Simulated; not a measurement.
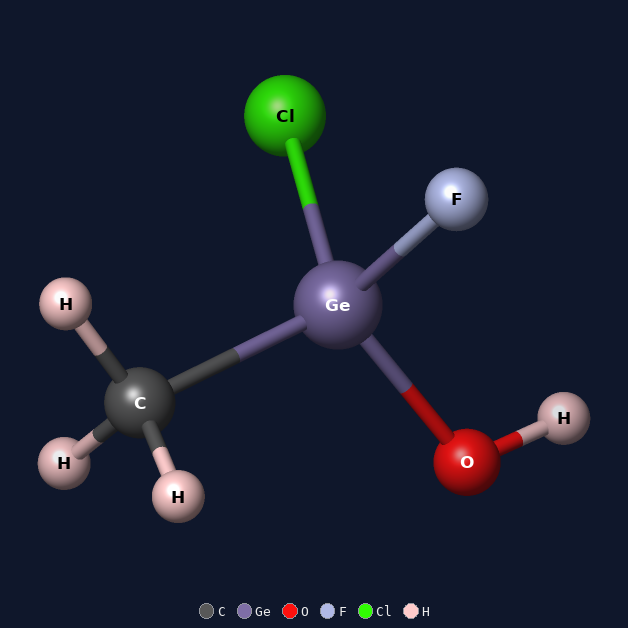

Starting geometry of the run.

Input:

```yaml
crystal:
  periodic: [false, false, false]
  atoms:
    - {symbol: C, position_ang: [-1.337618, 0.192924, -0.038602]}
    - {symbol: Ge, position_ang: [0.552038, 0.013665, 0.221051]}
    - {symbol: O, position_ang: [1.251083, -1.018833, -1.009569]}
    - {symbol: F, position_ang: [0.891658, -0.703803, 1.759554]}
    - {symbol: Cl, position_ang: [1.600111, 1.879072, 0.272469]}
    - {symbol: H, position_ang: [-1.527650, 0.687642, -0.990572]}
    - {symbol: H, position_ang: [-1.759948, 0.784654, 0.772573]}
    - {symbol: H, position_ang: [-1.789616, -0.799037, -0.044486]}
    - {symbol: H, position_ang: [2.208544, -1.082584, -0.959517]}
basis:
  gaussian: {orbitals: "6-31G*"}
hamiltonian: {xc: {name: r2SCAN}}
md: {timestep: 0.5 fs, n_steps: 20, ensemble: nve, temperature: 500, initial_velocities: maxwell_boltzmann, seed: 237}
```

It was started with:

```sh
dft run in.yaml --threads 2 --pin off --events-out ev --progress --plain --max-ram 32768MiB --backend cpu
```

Output (its end):

```
mean field -74897.96283837 eV, -2752.4493666475 hartree, gradient 1.8e-5 eV, S^2 0.000000; 1 other end points of the search recorded, 0 dependent functions left out
the calculation of the forces begins
reference -74897.96284980 eV, -2752.4493670675 hartree; 38, 38 occupied and 69, 69 virtual orbitals, 1196 factors
md step    20: t =    10.00 fs  T =   388.9 K  F+E_penalty+E_count = -74897.96283837 eV  E_kin = 0.351906 eV  conserved = -74897.61093250 eV  (30 SCF iters)
Total energy: -74897.96284980 eV, -2752.4493670675 hartree
Atom 0 at    -1.365053     0.175923    -0.092407 Å, force    -0.078175    -0.503623    -0.236267 eV/Å
Atom 1 at     0.535634     0.024128     0.209202 Å, force    -0.741835    -0.044279     0.891393 eV/Å
Atom 2 at     1.224814    -1.031787    -0.979374 Å, force     1.347125    -0.546409    -0.258038 eV/Å
Atom 3 at     0.980217    -0.663666     1.757875 Å, force    -0.338367     0.055675    -0.282177 eV/Å
Atom 4 at     1.611914     1.853492     0.298933 Å, force     0.222145     0.625620    -0.107011 eV/Å
Atom 5 at    -1.605169     0.845031    -0.937063 Å, force     0.184913    -0.201537     0.334675 eV/Å
Atom 6 at    -1.829592     0.519074     0.822724 Å, force    -0.211268     0.359352     0.265620 eV/Å
Atom 7 at    -1.762398    -0.840100    -0.288250 Å, force     0.274144     0.380973    -0.088822 eV/Å
Atom 8 at     2.170058    -1.135918    -0.702838 Å, force    -0.658681    -0.125771    -0.519374 eV/Å
Dipole moment:    -0.339502    -0.065833    -0.177173 e Å
```

Self-consistency was reached.

The run behind this (9 atoms in its input) took 2.3 min of wall time on 2 threads of AMD EPYC 7R13. The host was shared, and the program was a development build.
